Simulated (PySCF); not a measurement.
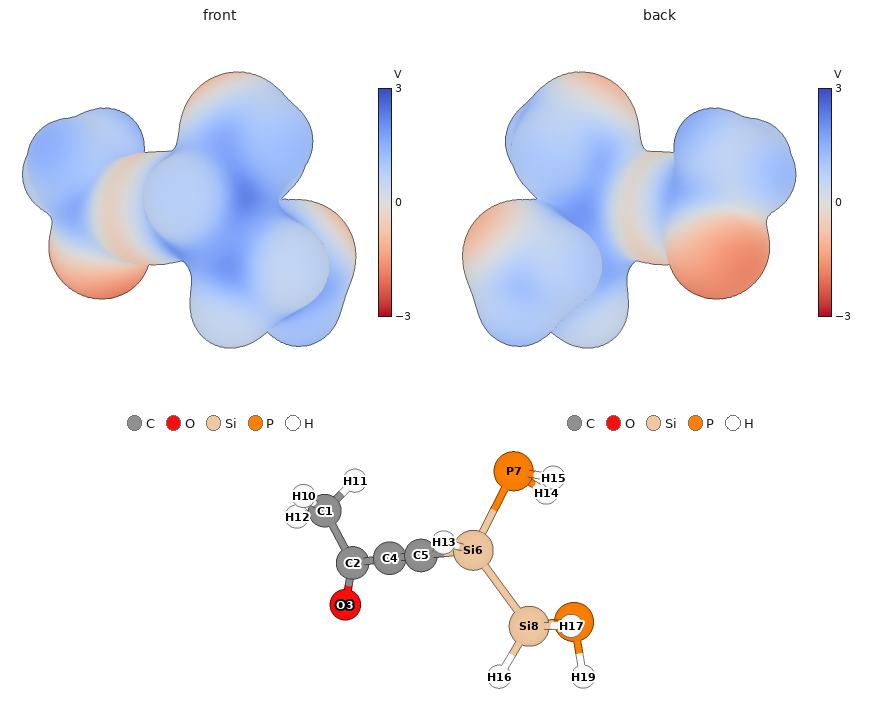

The picture shows: C4H10OP2Si2. The molecular electrostatic potential painted on the density surface at 0.004 e/bohr³, seen from the front and from behind; red is negative and blue positive. The bare structure is drawn below in the same view.

Geometry: GFN2-xTB.

Theory: PySCF 2.14.0, PBE0/pcSseg-1, SCF density, gas phase, non-relativistic.

Input

```
{"job": {"kind": "nmr", "xc": "PBE0", "basis": "pcSseg-1"}, "charge": 0, "multiplicity": 1}
C     -2.917929     0.789597     2.590852
C     -2.749864     0.348949     1.159594
O     -3.615087     0.409873     0.319788
C     -1.429313    -0.153750     0.875549
C     -0.330848    -0.588145     0.611833
Si     1.392799    -1.114622     0.160298
P      2.677722     0.378328     1.259790
Si     1.610727    -1.100943    -2.175246
P      1.448564     1.034916    -2.842691
H     -2.697102    -0.042475     3.256889
H     -2.209539     1.587357     2.808499
H     -3.932884     1.141401     2.756578
H      1.590217    -2.410949     0.826746
H      2.539018     1.367058     0.297873
H      3.859280    -0.077278     0.698377
H      0.636908    -1.980819    -2.833049
H      2.944099    -1.536810    -2.617820
H      0.157785     1.206927    -2.374829
H      1.015644     0.750638    -4.122890
```

Launched as:

```sh
OMP_NUM_THREADS=1 python probes_run.py task.json out
```

> Which sites attract a positive test charge, and which a negative one?

A positive charge is drawn to the negative regions and a negative charge to the positive ones. The most negative region (about −1.8 V) lies over O3, the most positive (about +2.0 V) over Si6. O3 is a likely acceptor of a hydrogen bond.

> What dipole moment does the calculation give?

Its dipole moment is 2.05 D.

Time and hardware: the PBE0/pcSseg-1 NMR shielding run behind this (19 atoms in its input) needed 2 min of wall time on one thread of Arm Neoverse N1, with a peak memory of 1.1 GiB. The host was shared with other jobs.
